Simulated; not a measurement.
C2H3FSi: geometry relaxation

The run: geometry relaxation of C2H3FSi. Method and program: B3LYP/def2-SVP, RKS.

Figures and captions count atoms from 1; the log counts them from 0 in places.

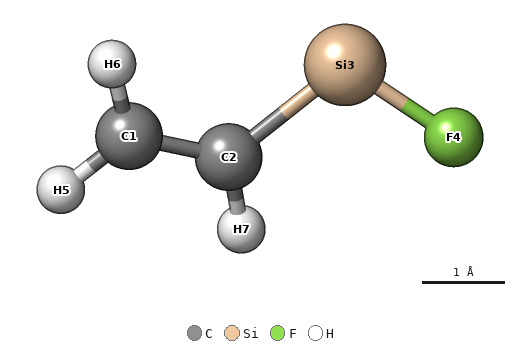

Fig. 1: The input geometry (ball-and-stick view, seen at a tilt; atoms are numbered from 1 in the order of the input).

## Summary

| quantity | value |
| --- | --- |
| outcome | converged |
| total energy | −467.132051 hartree |
| basis functions | 75 |
| largest force | 0.009 eV/Å |
| SCF solution under orbital rotations | stable |
| dipole moment | 2.06 D |
| hardware | 1 thread of Arm Neoverse V1, 24 GiB of memory available, shared host |
| wall time | 24 s |
| peak memory | 0.14 GiB |

## Input file
```yaml
crystal:
  periodic: [false, false, false]
  atoms:
    - {symbol: C, position_ang: [-0.738300, 1.181200, -0.941900]}
    - {symbol: C, position_ang: [-0.674200, -0.150400, -0.917000]}
    - {symbol: Si, position_ang: [0.666000, -1.076600, -0.046200]}
    - {symbol: F, position_ang: [0.086700, -2.544300, 0.286300]}
    - {symbol: H, position_ang: [-1.512500, 1.711600, -1.489100]}
    - {symbol: H, position_ang: [-0.013900, 1.795400, -0.414600]}
    - {symbol: H, position_ang: [-1.408300, -0.721500, -1.482200]}
basis:
  gaussian:
    orbitals: def2-SVP
hamiltonian:
  xc: {name: B3LYP}
relax: {}
```

Launch command:
```bash
dft run input.yaml --threads 1 --pin off --max-ram 3480MiB --events-out events.jsonl --progress --plain --runs-dir runs
```

## Output
```
The last accepted step is kept in runs//last_step.txt (removed where the run ends without a failure and the disk answers)
Functional definition: B3LYP
  name "B3LYP"
  parameter a0 = 0.2
  parameter ax = 0.72
  parameter ac = 0.81
  exchange = (1 - a0 - ax)*slater_x + ax*b88_x + a0*exact_x
  correlation = (1 - ac)*vwn_rpa_c + ac*lyp_c
807 factors; integrals over basis functions are off by at most 3.3e-4 eV
mean field evaluation 1: about -12704.7942 eV, gradient 5.2e1 eV
mean field evaluation 2: about -12697.1295 eV, gradient 7.6e1 eV
mean field evaluation 4: about -12711.0501 eV, gradient 5.5e0 eV
mean field evaluation 8: about -12711.1385 eV, gradient 1.3e-1 eV
mean field evaluation 16: about -12711.1386 eV, gradient 1.3e-5 eV
mean field -12711.13855735 eV, -467.1257260636 hartree, gradient 1.3e-5 eV, S^2 0.000000; 0 other end points of the search recorded, 0 dependent functions left out
the calculation of the forces begins
reference -12711.13876643 eV, -467.1257337471 hartree; 19, 19 occupied and 56, 56 virtual orbitals, 807 factors
relax step   1: F+E_penalty+E_count = -12711.13855735 eV  Δ(F+E_penalty+E_count) = +0.000e0 eV  max|allowed force component| = 1.802e0 eV/Å  Δτ_max = 0.0000 Å  (26 SCF iters, accepted)
these checks for a lower state are left out or cut short: starts, cluster_reference, orbital_swaps, neighbouring_geometries, increment
807 factors; integrals over basis functions are off by at most 3.4e-4 eV
mean field -12711.28363991 eV, -467.1310577492 hartree, gradient 6.4e-6 eV, S^2 0.000000; 0 other end points of the search recorded, 0 dependent functions left out
the calculation of the forces begins
reference -12711.28384888 eV, -467.1310654288 hartree; 19, 19 occupied and 56, 56 virtual orbitals, 807 factors
relax step   2: F+E_penalty+E_count = -12711.28363991 eV  Δ(F+E_penalty+E_count) = -1.451e-1 eV  max|allowed force component| = 3.262e-1 eV/Å  Δτ_max = 0.1319 Å  (32 SCF iters, accepted)
these checks for a lower state are left out or cut short: starts, cluster_reference, orbital_swaps, neighbouring_geometries, increment
807 factors; integrals over basis functions are off by at most 3.5e-4 eV
mean field -12711.22046628 eV, -467.1287361613 hartree, gradient 1.1e-5 eV, S^2 0.000000; 0 other end points of the search recorded, 0 dependent functions left out
the calculation of the forces begins
reference -12711.22067335 eV, -467.1287437706 hartree; 19, 19 occupied and 56, 56 virtual orbitals, 807 factors
relax step   3: F+E_penalty+E_count = -12711.22046628 eV  Δ(F+E_penalty+E_count) = +6.317e-2 eV  max|allowed force component| = 1.239e0 eV/Å  Δτ_max = 0.1952 Å  (33 SCF iters, rejected (line search))
these checks for a lower state are left out or cut short: starts, cluster_reference, orbital_swaps, neighbouring_geometries, increment
807 factors; integrals over basis functions are off by at most 3.5e-4 eV
mean field evaluation 32: about -12711.1345 eV, gradient 6.8e0 eV
mean field -12711.30390239 eV, -467.1318023816 hartree, gradient 2.7e-5 eV, S^2 0.000000; 0 other end points of the search recorded, 0 dependent functions left out
the calculation of the forces begins
reference -12711.30410948 eV, -467.1318099919 hartree; 19, 19 occupied and 56, 56 virtual orbitals, 807 factors
relax step   4: F+E_penalty+E_count = -12711.30390239 eV  Δ(F+E_penalty+E_count) = -2.026e-2 eV  max|allowed force component| = 1.912e-1 eV/Å  Δτ_max = 0.0974 Å  (29 SCF iters, accepted)
these checks for a lower state are left out or cut short: starts, cluster_reference, orbital_swaps, neighbouring_geometries, increment
807 factors; integrals over basis functions are off by at most 3.7e-4 eV
mean field -12711.30459411 eV, -467.1318278017 hartree, gradient 2.4e-5 eV, S^2 0.000000; 0 other end points of the search recorded, 0 dependent functions left out
the calculation of the forces begins
reference -12711.30480016 eV, -467.1318353740 hartree; 19, 19 occupied and 56, 56 virtual orbitals, 807 factors
relax step   5: F+E_penalty+E_count = -12711.30459411 eV  Δ(F+E_penalty+E_count) = -6.917e-4 eV  max|allowed force component| = 3.944e-1 eV/Å  Δτ_max = 0.0814 Å  (29 SCF iters, accepted)
these checks for a lower state are left out or cut short: starts, cluster_reference, orbital_swaps, neighbouring_geometries, increment
807 factors; integrals over basis functions are off by at most 3.7e-4 eV
mean field -12711.30810267 eV, -467.1319567389 hartree, gradient 1.1e-5 eV, S^2 0.000000; 0 other end points of the search recorded, 0 dependent functions left out
the calculation of the forces begins
reference -12711.30830887 eV, -467.1319643166 hartree; 19, 19 occupied and 56, 56 virtual orbitals, 807 factors
relax step   6: F+E_penalty+E_count = -12711.30810267 eV  Δ(F+E_penalty+E_count) = -3.509e-3 eV  max|allowed force component| = 2.552e-1 eV/Å  Δτ_max = 0.0242 Å  (30 SCF iters, accepted)
these checks for a lower state are left out or cut short: starts, cluster_reference, orbital_swaps, neighbouring_geometries, increment
807 factors; integrals over basis functions are off by at most 3.7e-4 eV
mean field -12711.31008203 eV, -467.1320294793 hartree, gradient 1.1e-5 eV, S^2 0.000000; 0 other end points of the search recorded, 0 dependent functions left out
the calculation of the forces begins
reference -12711.31028836 eV, -467.1320370616 hartree; 19, 19 occupied and 56, 56 virtual orbitals, 807 factors
relax step   7: F+E_penalty+E_count = -12711.31008203 eV  Δ(F+E_penalty+E_count) = -1.979e-3 eV  max|allowed force component| = 5.526e-2 eV/Å  Δτ_max = 0.0263 Å  (31 SCF iters, accepted)
these checks for a lower state are left out or cut short: starts, cluster_reference, orbital_swaps, neighbouring_geometries, increment
807 factors; integrals over basis functions are off by at most 3.7e-4 eV
mean field evaluation 64: about -12711.3104 eV, gradient 1.7e-5 eV
mean field -12711.31044853 eV, -467.1320429477 hartree, gradient 1.7e-5 eV, S^2 0.000000; 0 other end points of the search recorded, 0 dependent functions left out
the calculation of the forces begins
reference -12711.31065480 eV, -467.1320505282 hartree; 19, 19 occupied and 56, 56 virtual orbitals, 807 factors
relax step   8: F+E_penalty+E_count = -12711.31044853 eV  Δ(F+E_penalty+E_count) = -3.665e-4 eV  max|allowed force component| = 6.741e-3 eV/Å  Δτ_max = 0.0063 Å  (24 SCF iters, accepted)
```

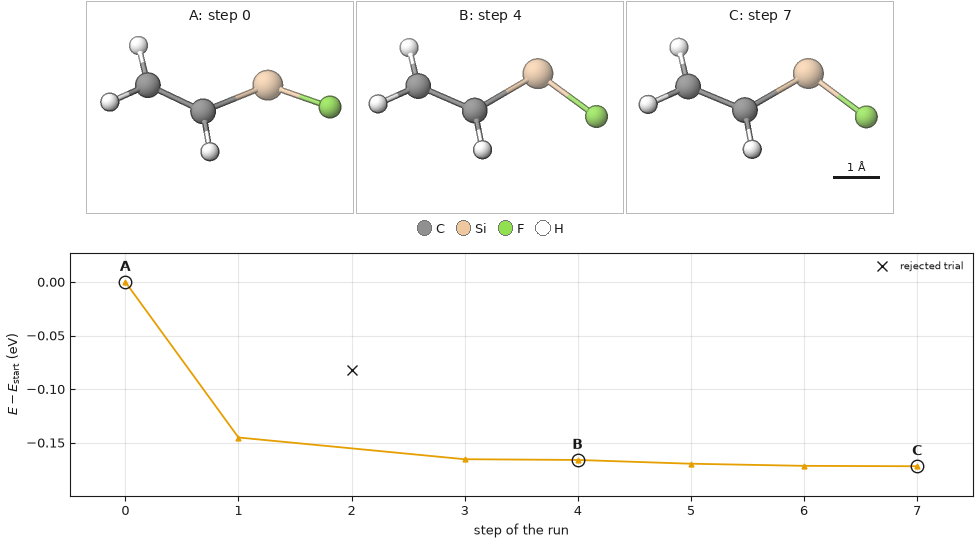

Fig. 2: Frames of the relaxation (ball-and-stick view, seen at a tilt) above the curves, on which the letters mark them (the first geometry is step 0 here and step 1 in the log).

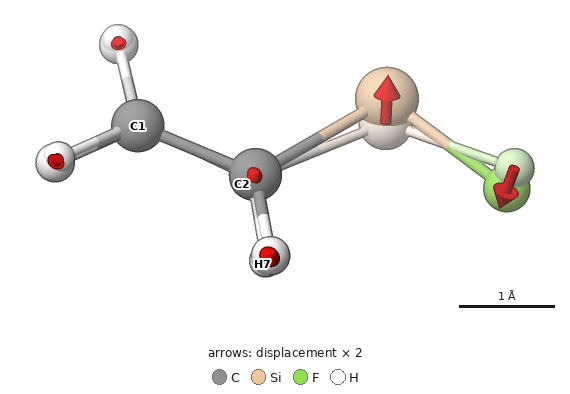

Fig. 3: Start (faint) and end (solid) with the displacements as red arrows, magnified 2 times (ball-and-stick view, seen at a tilt). The two geometries are laid on each other by the best rigid fit. The largest moves after the best rigid fit, 0.28 Å, are those of Si3 and F4. Largest moves by element: Si 0.28 Å, F 0.27 Å, H 0.14 Å, C 0.09 Å. Among the contacts that change: C2–Si3 1.847 → 1.890 Å, Si3–F4 1.613 → 1.648 Å, C1–C2 1.333 → 1.347 Å, C1–H5 1.086 → 1.097 Å. Among the angles that change: C2–Si3–F4 107.0° → 99.4°, C1–C2–Si3 123.0° → 117.6°, Si3–C2–H7 118.1° → 123.3°. Over 7 geometry steps the energy falls by 0.172 eV. The largest force component goes from 1.8 to 0.0067 eV/Å. The line search rejected the trial step at point 2 (counted from 0) and went back. (Atoms are counted from 1 in the order of the input.)

```
807 factors; integrals over basis functions are off by at most 3.7e-4 eV
mean field -12711.31044853 eV, -467.1320429477 hartree, gradient 1.7e-5 eV, S^2 0.000000; 1 other end points of the search recorded, 0 dependent functions left out
the calculation of the forces begins
reference -12711.31065480 eV, -467.1320505282 hartree; 19, 19 occupied and 56, 56 virtual orbitals, 807 factors
Total energy: -12711.31065480 eV, -467.1320505282 hartree
Atom 0 at    -0.722421     1.164726    -0.970083 Å, force    -0.005892     0.000177    -0.004328 eV/Å
Atom 1 at    -0.733804    -0.177449    -0.858299 Å, force     0.006741     0.000792     0.005210 eV/Å
Atom 2 at     0.612372    -0.980157     0.198403 Å, force    -0.000637     0.000492     0.000280 eV/Å
Atom 3 at     0.181345    -2.561541     0.027981 Å, force     0.000572    -0.002419     0.000147 eV/Å
Atom 4 at    -1.458380     1.726287    -1.558688 Å, force     0.001437     0.002883     0.001175 eV/Å
Atom 5 at     0.041532     1.773104    -0.465554 Å, force     0.000343    -0.001127    -0.000383 eV/Å
Atom 6 at    -1.515145    -0.749569    -1.378461 Å, force    -0.002565    -0.000798    -0.002102 eV/Å
Dipole moment:    -0.147585     0.377406    -0.142173 e Å
```

## Trajectory as extended XYZ (Å, eV, eV/Å), 8 frames, from step=1 to step=8
```
7
Properties=species:S:1:pos:R:3:forces:R:3 step=1 energy=-12711.13856
C    -0.7383    1.1812   -0.9419    0.0699   0.2078  -0.0295
C    -0.6742   -0.1504   -0.9170   -0.5867  -0.8283  -0.3062
Si    0.6660   -1.0766   -0.0462    1.8016   1.0257   0.5918
F     0.0867   -2.5443    0.2863   -0.8186  -0.8162  -0.1112
H    -1.5125    1.7116   -1.4891   -0.2283   0.2365  -0.1482
H    -0.0139    1.7954   -0.4146    0.2718   0.2617   0.2188
H    -1.4083   -0.7215   -1.4822   -0.5097  -0.0872  -0.2154
7
Properties=species:S:1:pos:R:3:forces:R:3 step=2 energy=-12711.28364
C    -0.7236    1.1704   -0.9607   -0.0406   0.0382   0.0446
C    -0.6581   -0.1699   -0.9124   -0.3262  -0.2302  -0.1377
Si    0.7025   -1.0244    0.0531    0.3086   0.1259   0.2640
F     0.0449   -2.5254    0.1626   -0.0656  -0.1698  -0.0598
H    -1.5112    1.6989   -1.5056   -0.0677   0.1076  -0.0017
H    -0.0063    1.7993   -0.4224    0.1469   0.0808  -0.0575
H    -1.4427   -0.7535   -1.4194    0.0446   0.0475  -0.0518
7
Properties=species:S:1:pos:R:3:forces:R:3 step=3 energy=-12711.22047 accepted=F
C    -0.7457    1.1706   -0.9379    0.5742   0.1725  -0.2552
C    -0.6883   -0.1753   -0.8570    0.0518   0.1580  -0.0703
Si    0.6451   -0.9771    0.2336   -0.7545  -1.2394  -0.5040
F     0.0867   -2.5680    0.0080    0.5805   1.0992   0.3028
H    -1.5290    1.7020   -1.4958    0.0523   0.0001   0.0313
H     0.0779    1.8121   -0.5445   -0.5710  -0.2767   0.1357
H    -1.4412   -0.7689   -1.4110    0.0667   0.0862   0.3598
7
Properties=species:S:1:pos:R:3:forces:R:3 step=4 energy=-12711.30390
C    -0.7234    1.1675   -0.9681   -0.0456  -0.0095   0.0475
C    -0.6948   -0.1754   -0.8928   -0.1614  -0.0926  -0.1161
Si    0.6573   -0.9863    0.1306    0.0634  -0.1912   0.1303
F     0.1056   -2.5447    0.0975    0.0724   0.1249  -0.0178
H    -1.4948    1.7204   -1.5171    0.0190   0.0384  -0.0090
H     0.0281    1.7760   -0.4483    0.0346   0.0661  -0.0403
H    -1.4724   -0.7619   -1.4065    0.0177   0.0639   0.0054
7
Properties=species:S:1:pos:R:3:forces:R:3 step=5 energy=-12711.30459
C    -0.7333    1.1669   -0.9576    0.1178  -0.0264  -0.2011
C    -0.7238   -0.1776   -0.8714   -0.0815   0.0179   0.0408
Si    0.6199   -0.9713    0.1891   -0.0819  -0.3944  -0.0225
F     0.1627   -2.5622    0.0422    0.1189   0.3588   0.0366
H    -1.4687    1.7318   -1.5468    0.0049  -0.0235   0.0831
H     0.0493    1.7675   -0.4714   -0.0785   0.0279   0.0538
H    -1.5007   -0.7596   -1.3888    0.0003   0.0398   0.0092
7
Properties=species:S:1:pos:R:3:forces:R:3 step=6 energy=-12711.30810
C    -0.7191    1.1655   -0.9771   -0.0723  -0.0032   0.1009
C    -0.7250   -0.1776   -0.8683    0.0135   0.0263  -0.0407
Si    0.6180   -0.9763    0.1937   -0.0664  -0.2552  -0.0319
F     0.1660   -2.5633    0.0399    0.0775   0.2435   0.0280
H    -1.4733    1.7307   -1.5412    0.0675  -0.0292  -0.0248
H     0.0432    1.7725   -0.4661   -0.0152  -0.0060  -0.0433
H    -1.5043   -0.7560   -1.3856   -0.0048   0.0237   0.0118
7
Properties=species:S:1:pos:R:3:forces:R:3 step=7 energy=-12711.31008
C    -0.7222    1.1632   -0.9703    0.0164   0.0370   0.0094
C    -0.7304   -0.1791   -0.8597   -0.0553   0.0351  -0.0070
Si    0.6165   -0.9809    0.1937    0.0048  -0.0242   0.0136
F     0.1794   -2.5619    0.0316    0.0071   0.0072   0.0013
H    -1.4571    1.7244   -1.5610   -0.0035  -0.0087   0.0148
H     0.0371    1.7742   -0.4613    0.0094  -0.0103  -0.0188
H    -1.5178   -0.7445   -1.3777    0.0210  -0.0361  -0.0132
7
Properties=species:S:1:pos:R:3:forces:R:3 step=8 energy=-12711.31045
C    -0.7224    1.1647   -0.9701   -0.0059   0.0002  -0.0043
C    -0.7338   -0.1774   -0.8583    0.0067   0.0008   0.0052
Si    0.6124   -0.9802    0.1984   -0.0006   0.0005   0.0003
F     0.1813   -2.5615    0.0280    0.0006  -0.0024   0.0001
H    -1.4584    1.7263   -1.5587    0.0014   0.0029   0.0012
H     0.0415    1.7731   -0.4656    0.0003  -0.0011  -0.0004
H    -1.5151   -0.7496   -1.3785   -0.0026  -0.0008  -0.0021
```
